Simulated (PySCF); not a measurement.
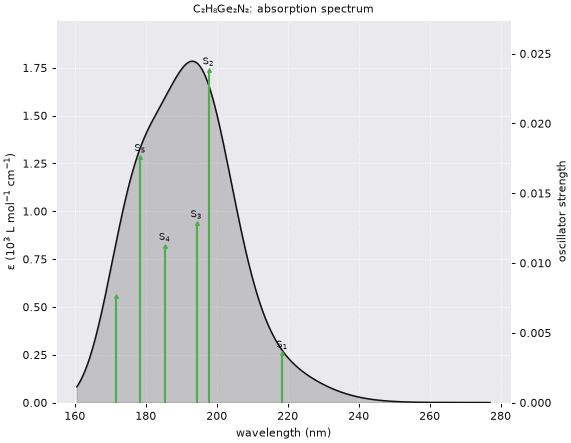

Computed absorption of C₂H₈Ge₂N₂, SMILES N#C[CH2][GeH2][NH][GeH3], singlet. Vertical TDDFT excitations, PBE0/def2-SVPD with PySCF, at a GFN2-xTB geometry (no frequency check), gas phase. The lowest 6 singlet states are shown; each is broadened by a Gaussian of 1/e half-width 0.40 eV. Sticks give oscillator strengths (right axis).

**Where is the lowest singlet, and is it bright?**

S1 lies at 5.68 eV (218 nm) with f = 0.004, mainly HOMO → LUMO (95 %); it is dark or nearly so.

**Which of the computed transitions is the brightest, and what character does the calculation give it?**

S2 at 6.27 eV (198 nm), f = 0.024, mainly HOMO → LUMO+1 (88 %).

**Where is the maximum of the broadened curve, and how high is it?**

At about 6.4 eV (193 nm), with ε near 1800 L mol⁻¹ cm⁻¹.

Note: states above the negative HOMO energy depend on the basis; the tight-binding geometry is rougher than a DFT one and adds to the error; one conformer of a flexible molecule; core orbitals are frozen in the response.

Timing: the TDDFT PBE0/def2-SVPD run behind this (14 atoms in its input) took 96 s (wall time) on one thread (processor not recorded).
